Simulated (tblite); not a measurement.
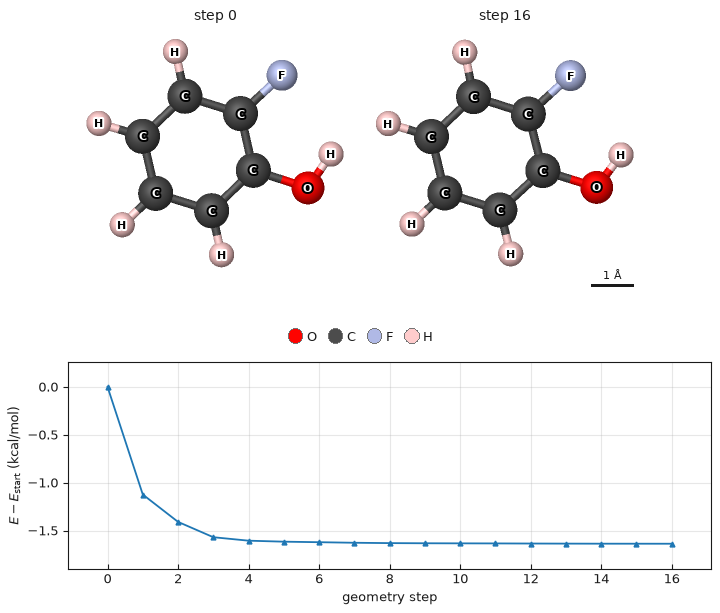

First and last geometry of a relaxation of C6H5FO, with the history of the run. Style: ball-and-stick. Shown face on.

These are results of GFN2-xTB geometry optimisation, gas phase in tblite 0.8.0, not measurements. 

**Read the history and describe the run.**

It converged. The energy falls by 1.64 kcal/mol in 16 geometry steps. A C atom moves most after the best rigid fit: 0.032 Å. Largest moves by element: C 0.032 Å, H 0.031 Å, O 0.016 Å, F 0.015 Å. Near-neighbour distances that change, for instance: C–O 1.376 → 1.354 Å, C–C 1.396 → 1.378 Å, C–F 1.348 → 1.363 Å, C–H 1.089 → 1.078 Å. Among the angles between lasting bonds that change: C–O–H 106.3° → 109.5°, C–C–C 120.9° → 117.8°, C–C–H 121.0° → 118.3°. The run took 0.08 s on 1 thread of Arm Neoverse V1, with other jobs on the host.
